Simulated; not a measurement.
## Electronic structure of C$_{4}$H$_{11}$AlClF in real space

Input

```
crystal:
  periodic: [false, false, false]
  atoms:
    - { symbol: Al, position_ang: [-0.019062, 0.176071, -0.128083] }
    - { symbol: F, position_ang: [-0.104394, 0.315568, 1.56061] }
    - { symbol: C, position_ang: [1.791148, 0.077753, -0.89989] }
    - { symbol: H, position_ang: [2.018332, -1.005997, -0.990474] }
    - { symbol: H, position_ang: [1.763904, 0.4529, -1.941793] }
    - { symbol: C, position_ang: [2.906438, 0.777568, -0.098623] }
    - { symbol: H, position_ang: [3.908807, 0.595515, -0.536588] }
    - { symbol: H, position_ang: [2.757616, 1.874609, -0.068518] }
    - { symbol: H, position_ang: [2.93844, 0.428486, 0.952444] }
    - { symbol: C, position_ang: [-1.742911, 0.103403, -1.083388] }
    - { symbol: H, position_ang: [-2.281827, -0.796856, -0.726043] }
    - { symbol: H, position_ang: [-2.371181, 0.956381, -0.763987] }
    - { symbol: C, position_ang: [-1.612589, 0.070012, -2.619241] }
    - { symbol: H, position_ang: [-2.596955, -0.007338, -3.118217] }
    - { symbol: H, position_ang: [-1.122427, 0.980773, -3.008864] }
    - { symbol: H, position_ang: [-1.008391, -0.791661, -2.960845] }
    - { symbol: Cl, position_ang: [0.180384, -2.865785, 1.43921] }
    - { symbol: H, position_ang: [0.074767, -1.715401, 2.119689] }
basis:
  gaussian: { orbitals: "6-31G*" }
hamiltonian:
  xc: pbe
  dispersion: d4
relax:
  f_tol: 0.03
  max_steps: 50
output:
  orbitals: {}
```

Command:

```sh
dft run input.yaml --threads 4 --pin off --max-ram 5120MiB --backend cpu --events-out ev --progress --plain --runs-dir out
```

The fields are those of the run's last geometry, not of the input's.

All numbers below come from RKS PBE-D4/6-31G*.

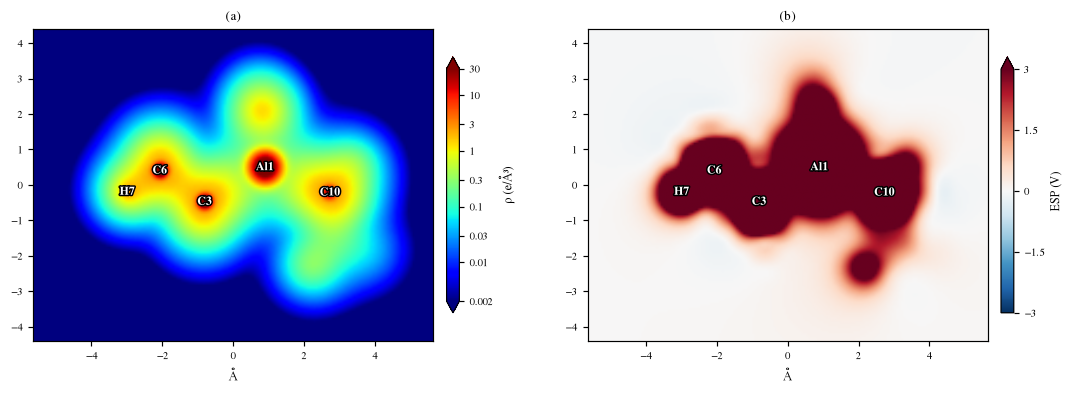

Figure 1. (a) electron density; (b) electrostatic potential on the plane of atoms Al1, C3 and C6.

> Read the bonding off the picture.

- Atoms in the plane: Al, C and H.
- C–C (1.54 Å): ρ is about 1.5 e/Å³ halfway.
- C–Al (1.97 Å): ρ at the midpoint is about 0.71 e/Å³.
- C–H (1.11 Å): ρ at the midpoint is about 1.9 e/Å³.
- The potential has no marked negative region in this plane.

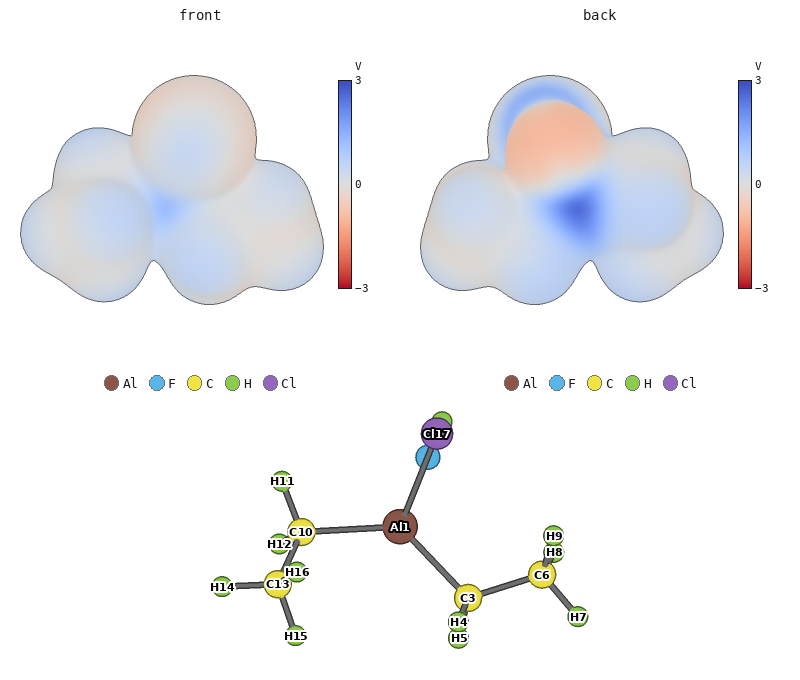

Figure 2. The electrostatic potential painted on the density surface at 0.002 e/bohr³, seen from the front and from behind; the colour scale runs from red (negative) to blue (positive). The bare structure is drawn below in the same view.

> Which sites attract a positive test charge, and which a negative one?

A positive charge is drawn to the negative regions and a negative charge to the positive ones. The most negative region (about −0.9 V) lies over F2, the most positive (about +2.2 V) over Al1.

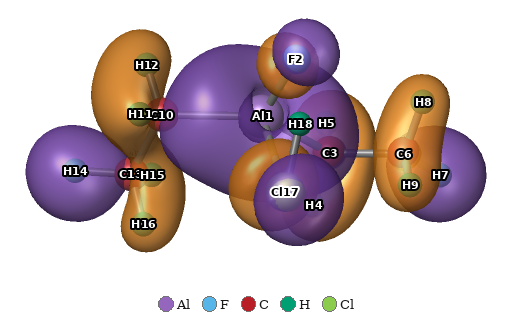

Figure 3. The HOMO−1 at ±0.06 Å⁻³ᐟ² (orange and purple are the two phases), seen from one side.

> Describe this orbital and give its energy.

By Hirshfeld shares it lies mainly on Al1 (about 20 %), C3 (about 15 %), C10 (about 15 %), Cl17 (about 5 %) and C13 (about 5 %). Its energy is −7.04 eV.

A run of the PBE-D4/6-31G* relaxation behind this (18 atoms in its input) needed 61 s of wall time on 4 threads of Arm Neoverse V1, with a peak memory of 0.21 GiB. The host was shared, and the program was a development build.
